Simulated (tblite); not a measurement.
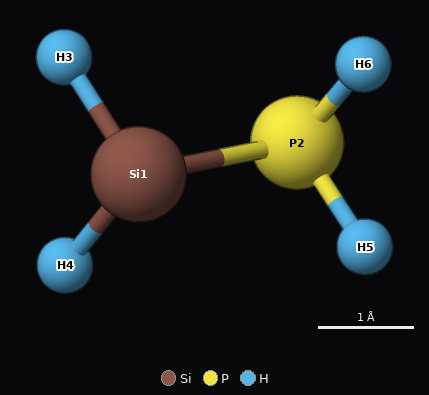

*The structure as given in the input (ball-and-stick view, seen at a tilt; atoms are numbered from 1 in the order of the input).*

Bond lengths as drawn: H–P 1.38 Å, H–Si 1.50 Å and P–Si 2.23 Å.

**Run report: SiPH4 (charge −1), frequency calculation**

SiPH4, charge −1, SMILES [SiH2-]P, computed with GFN2-xTB, R-SCC (tblite 0.8.0).

The geometry was optimised with GFN2-xTB.

Input (run.py):
```python
import json
import numpy as np
from tblite.interface import Calculator
from tblite.interface import symbols_to_numbers
from ase.data import atomic_masses

symbols = list(map(str, np.loadtxt("molecule.xyz", skiprows=2, usecols=0, dtype=str, ndmin=1)))
numbers = np.array(symbols_to_numbers(symbols))
positions = np.loadtxt("molecule.xyz", skiprows=2, usecols=(1, 2, 3), ndmin=2) / 0.52917721

calculator = Calculator("GFN2-xTB", numbers, positions, charge=-1, uhf=0)
calculator.set("verbosity", 0)
calculator.set("accuracy", 0.01)
res = calculator.singlepoint()
h = 0.005  # bohr
n = positions.size
H, D = np.zeros((n, n)), np.zeros((n, 3))
for a in range(n):
    g, d = [], []
    for sign in (1, -1):
        x = positions.ravel().copy()
        x[a] += sign * h
        calculator.update(x.reshape(-1, 3))
        y = calculator.singlepoint()
        g.append(y.get('gradient').ravel())
        d.append(y.get('dipole'))
    H[a], D[a] = (g[0] - g[1]) / (2 * h), (d[0] - d[1]) / (2 * h)
mass = np.repeat(atomic_masses[numbers], 3)
H = (H + H.T) / 2 / np.sqrt(np.outer(mass, mass))
# project out translations and rotations
com = positions - atomic_masses[numbers] @ positions / atomic_masses[numbers].sum()
T = [np.tile(v, len(numbers)) for v in np.eye(3)] + [np.cross(com, v).ravel() for v in np.eye(3)]
U, sv, _ = np.linalg.svd((np.array(T) * np.sqrt(mass)).T)
Q = U[:, (sv > 1e-3 * sv.max()).sum():]
w, V = np.linalg.eigh(Q.T @ H @ Q)
freq = np.sign(w) * np.sqrt(np.abs(w)) * 5140.487
inten = (((Q @ V).T / np.sqrt(mass)) @ D) ** 2
inten = inten.sum(axis=1) * 974.88
print(f"E = {res.get('energy'):.8f} Eh, max gradient {np.abs(res.get('gradient')).max():.2e} Eh/bohr")
print("mode   frequency/cm^-1   IR/(km/mol)")
for i, (v, s) in enumerate(zip(freq, inten), 1):
    print(f"{i:4d} {v:14.2f} {s:14.3f}")
zpe = freq[freq > 0].sum() / 2 / 219474.63
print(f"imaginary modes: {(freq < -10).sum()}, zero-point energy {zpe:.6f} Eh = {zpe * 27.211386:.4f} eV")
out = {k: np.asarray(res.get(k)).tolist() for k in ("energy", "gradient", "charges", "dipole", "orbital-energies", "orbital-occupations")}
out.update(symbols=symbols, positions=(positions * 0.529177210903).tolist(), frequencies=freq.tolist(), intensities=inten.tolist(), zpe=zpe)
json.dump(out, open("results.json", "w"))
```

File molecule.xyz:
```
6

Si     0.357755    -1.019547    -0.132098
P     -0.354985     1.072012     0.132347
H     -0.387279    -1.601230     1.036870
H     -0.641866    -1.407867    -1.185571
H      0.407024     1.565792    -0.900631
H      0.619350     1.390840     1.049083
```

Run on 1 thread of Arm Neoverse V1, 24 GiB of memory available, shared host.

Command:
```bash
python run.py
```

Output:
```
E = -6.44432657 Eh, max gradient 2.65e-05 Eh/bohr
mode   frequency/cm^-1   IR/(km/mol)
   1         142.88          0.723
   2         476.42          7.684
   3         559.66          1.994
   4         632.50        128.981
   5         761.43         96.276
   6         763.17         22.362
   7         914.30        241.601
   8        1188.95         29.284
   9        1844.32        868.449
  10        1848.03        301.513
  11        2270.01        285.198
  12        2406.68        292.396
imaginary modes: 0, zero-point energy 0.031458 Eh = 0.8560 eV
```

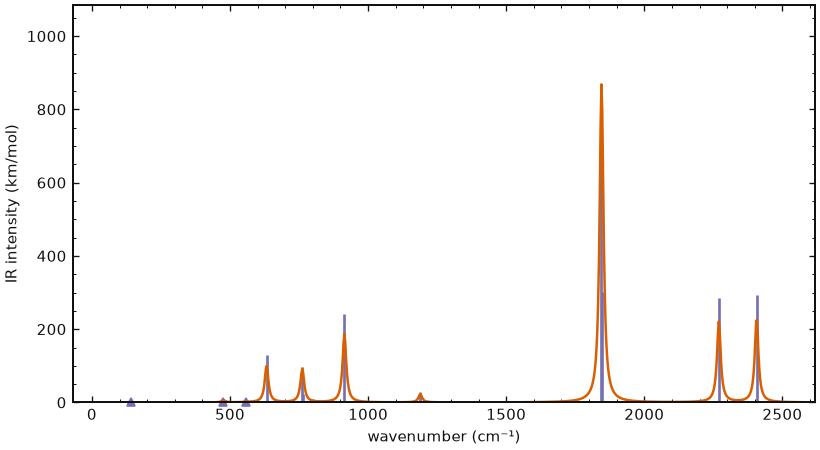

*Harmonic infrared spectrum, unscaled: sticks (degenerate modes added up, dark ones marked on the axis) with a Lorentzian envelope of 16 cm⁻¹ full width, scaled to the tallest stick.*

12 modes from 143 to 2407 cm⁻¹, none imaginary. The strongest line is at 1844 cm⁻¹ (868 km/mol). All modes, in cm⁻¹ (km/mol): 143 (0.7), 476 (7.7), 560 (2.0), 632 (129), 761 (96), 763 (22), 914 (242), 1189 (29), 1844 (868), 1848 (302), 2270 (285), 2407 (292).

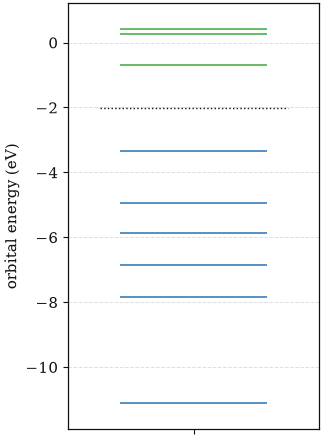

*Orbital energies near the frontier; the dotted line parts filled from empty levels, and levels within 0.02 eV of each other stand side by side.*

Highest filled −3.35 eV, lowest empty −0.70 eV, 2.65 eV apart.

Key numbers:

- outcome: converged
- total energy: −6.444327 hartree
- basis functions: 22
- largest force: 0.001 eV/Å
- HOMO: −3.35 eV
- LUMO: −0.70 eV
- zero-point energy: 0.031458 hartree
- wavenumbers, lowest and highest: 143 and 2407 cm⁻¹
- peak memory: 0.069 GiB

Time and hardware: the tblite run behind this (6 atoms in its input) took 0.24 s (wall time) on one thread of Arm Neoverse V1. The machine was shared, so the time is rough.
